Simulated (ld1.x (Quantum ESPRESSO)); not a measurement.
# Ce, TM: a sweep of the scale of all radii

Aim: generate and test one potential in full, then change the scale of all radii and see what happens to hardness, ghosts and transferability.

The numbers are computed with ld1.x (Quantum ESPRESSO) 7.5 (LDA (PZ), scalar-relativistic, spin-unpolarised reference atom).

## (1) The atom and the settings

The settings as typed:

- element: cerium (Ce, Z = 58)
- type: norm-conserving Troullier–Martins (Kleinman–Bylander form)
- frozen core: [Kr] 4d10
- valence charge: 12
- reference configuration: 4f1 5s2 5p6 5d0 6s0 6p0 (charge +3)
- partial waves: 5p (bound): rc 2.60 bohr; 5d (bound, empty): rc 2.15 bohr; 4f (bound): rc 1.10 bohr; 5s (bound): rc 2.05 bohr
- local potential: the s channel
- core correction: a·sin(br)/r model core inside 1.05 bohr

The nodes and maxima of the atom's own shells, from an earlier all-electron run, set the scale for the radii.

All-electron outer shells of the reference configuration (LDA (PZ), scalar-relativistic, ld1.x):

```csv
shell,level (eV),outermost node (bohr),outermost maximum (bohr)
4p,-234.26,0.33,0.62
4d,-134.05,0.31,0.66
5s,-63.90,0.75,1.37
5p,-46.09,0.81,1.53
4f,-28.98,–,0.71
5d,-23.80,0.92,2.02
6s,-20.69,1.76,3.13
6p,-15.96,2.02,3.63
```

## (2) Generation of the first potential

Ce.in reads:

```
 &input
   title='Ce', zed=58., rel=1, dft='PZ', iswitch=3,
   config='[Xe] 4f1 5d0 6s0 6p0',
   nld=4, rlderiv=2.85, eminld=-7.0, emaxld=5.0, deld=0.02
 /
 &inputp
   pseudotype=2, tm=.true., lloc=0,
   nlcc=.true., rcore=1.05,
   file_pseudopw='Ce.UPF', file_wfcaegen='ae.wfc', file_wfcncgen='nc.wfc', file_beta='beta', file_chi='chi'
 /
4
5P  2  1   6.00   0.00  2.60  2.60  0.0
5D  3  2   0.00   0.00  2.15  2.15  0.0
4F  4  3   1.00   0.00  1.10  1.10  0.0
5S  1  0   2.00   0.00  2.05  2.05  0.0
 &test
   configts(1)='4f1 5s2 5p6 5d0 6s0 6p0'
 /
```

Started as:

```
ld1.x < Ce.in > Ce.out
```

What the program wrote to Ce.out (without the banner and most projector matrices):

```text
     Program LD1 v.7.5
     --------------------------- All-electron run ----------------------------

     Ce
     scalar relativistic calculation

     atomic number is 58.00
     dft =PZ   lsd =0 sic =0 latt =0  beta=0.20 tr2=1.0E-14
     Exchange-correlation= PZ
                           (   1   1   0   0   0   0   0)
     mesh =1255 r(mesh) = 100.94310 a.u. xmin = -7.00 dx = 0.01250
     1 Ry =  13.60569312 eV, c = 137.03599908

     n l     nl                  e(Ry)          e(Ha)          e(eV)
     1 0     1S 1( 2.00)     -2958.5926     -1479.2963    -40253.7024
     2 0     2S 1( 2.00)      -475.2660      -237.6330     -6466.3230
     2 1     2P 1( 6.00)      -426.0417      -213.0208     -5796.5922
     3 0     3S 1( 2.00)      -103.6738       -51.8369     -1410.5539
     3 1     3P 1( 6.00)       -88.0175       -44.0088     -1197.5397
     4 0     4S 1( 2.00)       -22.3334       -11.1667      -303.8615
     4 1     4P 1( 6.00)       -17.2177        -8.6088      -234.2582
     3 2     3D 1(10.00)       -65.7205       -32.8603      -894.1733
     5 0     5S 1( 2.00)        -4.6967        -2.3483       -63.9017
     5 1     5P 1( 6.00)        -3.3879        -1.6939       -46.0942
     4 2     4D 1(10.00)        -9.8528        -4.9264      -134.0539
     4 3     4F 1( 1.00)        -2.1302        -1.0651       -28.9824
     5 2     5D 1( 0.00)        -1.7496        -0.8748       -23.8049
     6 0     6S 1( 0.00)        -1.5209        -0.7604       -20.6924
     6 1     6P 1( 0.00)        -1.1732        -0.5866       -15.9621

     final scf error:  1.7E-15 reached in  32 iterations

     Etot =  -17705.059867 Ry,   -8852.529934 Ha, -240889.611277 eV

     Ekin =   18762.180328 Ry,    9381.090164 Ha,  255272.467860 eV
     Encl =  -42805.387507 Ry,  -21402.693753 Ha, -582396.966429 eV
     Eh   =    6742.060354 Ry,    3371.030177 Ha,   91730.404190 eV
     Exc  =    -403.913042 Ry,    -201.956521 Ha,   -5495.516897 eV

     normalization and overlap integrals

     s(1S/1S) =  1.000000  <r> =   0.0246  <r2> =    0.0008  r(max) =   0.0158
     s(2S/2S) =  1.000000  <r> =   0.1053  <r2> =    0.0131  r(max) =   0.0887
     s(2P/2P) =  1.000000  <r> =   0.0924  <r2> =    0.0104  r(max) =   0.0717
     s(3S/3S) =  1.000000  <r> =   0.2790  <r2> =    0.0889  r(max) =   0.2534
     s(3P/3P) =  1.000000  <r> =   0.2770  <r2> =    0.0889  r(max) =   0.2502
     s(4S/4S) =  1.000000  <r> =   0.6376  <r2> =    0.4588  r(max) =   0.5928
     s(4P/4P) =  1.000000  <r> =   0.6751  <r2> =    0.5183  r(max) =   0.6154
     s(3D/3D) =  1.000000  <r> =   0.2537  <r2> =    0.0759  r(max) =   0.2049
     s(5S/5S) =  1.000000  <r> =   1.4999  <r2> =    2.5220  r(max) =   1.3697
     s(5P/5P) =  1.000000  <r> =   1.7142  <r2> =    3.3097  r(max) =   1.5327
     s(4D/4D) =  1.000000  <r> =   0.7445  <r2> =    0.6428  r(max) =   0.6551
     s(4F/4F) =  1.000000  <r> =   1.0571  <r2> =    1.4322  r(max) =   0.7061
     s(5D/5D) =  1.000000  <r> =   2.3301  <r2> =    6.1784  r(max) =   2.0179
     s(6S/6S) =  1.000000  <r> =   3.3348  <r2> =   12.3750  r(max) =   3.1254
     s(6P/6P) =  1.000000  <r> =   3.8917  <r2> =   16.9066  r(max) =   3.6312

     ------------------------ End of All-electron run ------------------------

     --------------------- Generating NC pseudopotential ---------------------

      Generating local pot.: lloc=0, matching radius rcloc =   2.0500

      Computing core charge for nlcc:

       r > 1.05 : true rho core
       r < 1.05 : rho core = a sin(br)/r    a=  19.75  b=   2.56

      Integrated core pseudo-charge :  10.46

      Wfc   5P  rcut= 2.624  Using Troullier-Martins method

      Wfc   5D  rcut= 2.148  Using Troullier-Martins method

      Wfc   4F  rcut= 1.094  Using Troullier-Martins method

     ------------------- End of pseudopotential generation -------------------

     [... the all-electron block is printed once more ...]


     Computing logarithmic derivative in   2.84575
     Computing logarithmic derivative in   2.84575
     Computing the partial wave expansion
       no projector for channel:   0
     R is outside the sphere for l=    1 j= 0.00
     R is outside the sphere for l=    2 j= 0.00
     R is outside the sphere for l=    3 j= 0.00

     ---------------------- Testing the pseudopotential ----------------------

     Ce
     scalar relativistic calculation

     atomic number is 58.00   valence charge is 12.00
     dft =PZ   lsd =0 sic =0 latt =0  beta=0.20 tr2=1.0E-14
     mesh =1255 r(mesh) = 100.94310 xmin = -7.00 dx = 0.01250

     n l     nl             e AE (Ry)        e PS (Ry)    De AE-PS (Ry)
     4 3     4F   1( 1.00)       -2.13017       -2.13007       -0.00010
     1 0     5S   1( 2.00)       -4.69669       -4.69669        0.00000
     2 1     5P   1( 6.00)       -3.38786       -3.38786        0.00000
     3 2     5D   1( 0.00)       -1.74963       -1.74963       -0.00000
     2 0     6S   1( 0.00)       -1.52086       -1.58578        0.06492  !
     3 1     6P   1( 0.00)       -1.17319       -1.18468        0.01149  !

     eps = 7.6E-15  iter =  9

     Etot =  -17705.059867 Ry,   -8852.529934 Ha, -240889.611277 eV
     Etotps =   -95.273040 Ry,     -47.636520 Ha,   -1296.255744 eV

     Ekin =      37.000581 Ry,      18.500290 Ha,     503.418545 eV
     Encl =    -127.133637 Ry,     -63.566819 Ha,   -1729.741256 eV
     Ehrt =      45.744062 Ry,      22.872031 Ha,     622.379670 eV
     Ecxc =     -31.012838 Ry,     -15.506419 Ha,    -421.951163 eV
     (Ecc =     -19.348076 Ry,      -9.674038 Ha,    -263.243978 eV)
     Epseu=     -19.871207 Ry,      -9.935603 Ha,    -270.361539 eV

     ---------------------- End of pseudopotential test ----------------------
```

Wall time 3.6 s (1 thread, shared host). This counts the later configuration tests of the new file too.

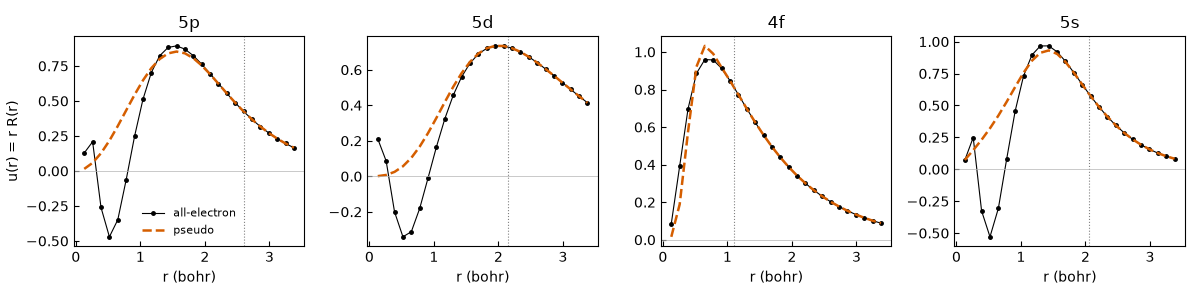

Bound waves of the atom and their pseudo partners (5p, 5d, 4f, 5s), with the matching radii dotted. The curves join 26 sampled radii, too few to resolve the innermost nodes.

(Continued in part 2 of 3.)
